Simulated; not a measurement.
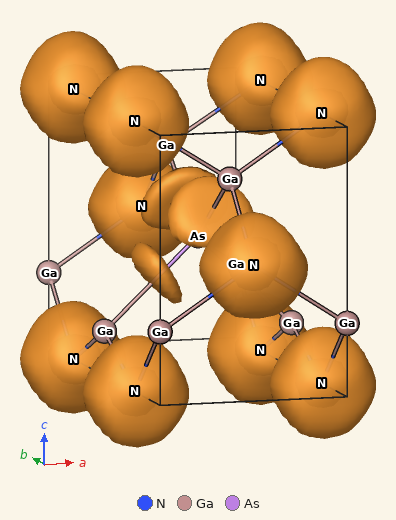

*Ga$_{4}$AsN$_{3}$. Isosurface of the ELF at 0.7 (orange), seen slightly off an axis. Core shells and regions of very low density are left out. Sticks mark near contacts.*

Space group Pmm2; started from the ordered alloy on zincblende lattice prototype, which need not be the ambient phase.

Method: DFT, r2SCAN, plane waves, PAW.

Core electrons are frozen (PAW), and the valence fields are smoothed inside the atomic spheres.

The calculation's input:

```
crystal:
  lattice:
    - [3.3720902205, 0.0, 0.0]
    - [0.0, 6.8528605964, 0.0]
    - [0.0, 0.0, 4.7291015999]
  atoms:
    - { symbol: "N", position: [0.0, 0.2260492452, 0.0022434329] }
    - { symbol: Ga, position: [0.5, 0.2143359261, 0.7757528002] }
    - { symbol: "N", position: [0.5, 0.0, 0.5041734566] }
    - { symbol: Ga, position: [0.0, 0.0, 0.2723242265] }
    - { symbol: "N", position: [0.0, 0.7739507548, 0.0022434329] }
    - { symbol: Ga, position: [0.5, 0.7856640739, 0.7757528002] }
    - { symbol: As, position: [0.5, 0.5, 0.5024405076] }
    - { symbol: Ga, position: [0.0, 0.5, 0.1650693433] }
kpoints:
  mp_grid: { grid: [8, 4, 6] }
  band_path:
    path:
      - [0.0, 0.0, 0.0]
      - [0.5, 0.0, 0.0]
      - [0.5, 0.5, 0.0]
      - [0.0, 0.5, 0.0]
      - [0.0, 0.0, 0.5]
      - [0.5, 0.0, 0.5]
      - [0.5, 0.5, 0.5]
      - [0.0, 0.5, 0.5]
      - [0.1, 0.0, 0.0]
      - [0.0, 0.3, 0.0]
    npoints: 1
hamiltonian:
  xc: r2scan
scf:
  occupations: { method: fermi_dirac, width: 0.02 }
  n_extra_bands: 6
output:
  forces: true
  stress: true
  eigenvalues: true
  write_density: true
  write_potential: true
  elf: true
  volumetric_format: npy
```

Launched as:

```sh
dft run input.yaml --threads 4 --pin off --max-ram 6451MiB --backend cpu --events-out ev --progress --plain --runs-dir out
```

Below, planes, directions and counts refer to the conventional cell (a = 3.37 Å, b = 6.85 Å, c = 4.73 Å, α = 90.00°, β = 90.00°, γ = 90.00°).

Q: Identify the bonds, lone pairs and shells in this picture.

A: At this value the surface marks out four regions between bonded As–Ga atoms (shared pairs) and three regions wrapped around N (the valence shell of each), counted in one cell of 8 atoms. Regions shared between cells count once.

Values along some short contacts:
Ga–N (1.95 Å): the ELF peaks at about 0.85 in the valence shell of N, 0.7 Å from its nucleus, and is about 0.50 at the midpoint. Ga–As (2.32 Å): the ELF peaks at about 0.80 between the atoms; a covalent bond.

The r2SCAN single point behind this (8 atoms in its input) needed 34 s (wall time) on 4 threads of Arm Neoverse V1, with a peak memory of 0.77 GiB. The host was shared, so the time is rough. The program was a development build.
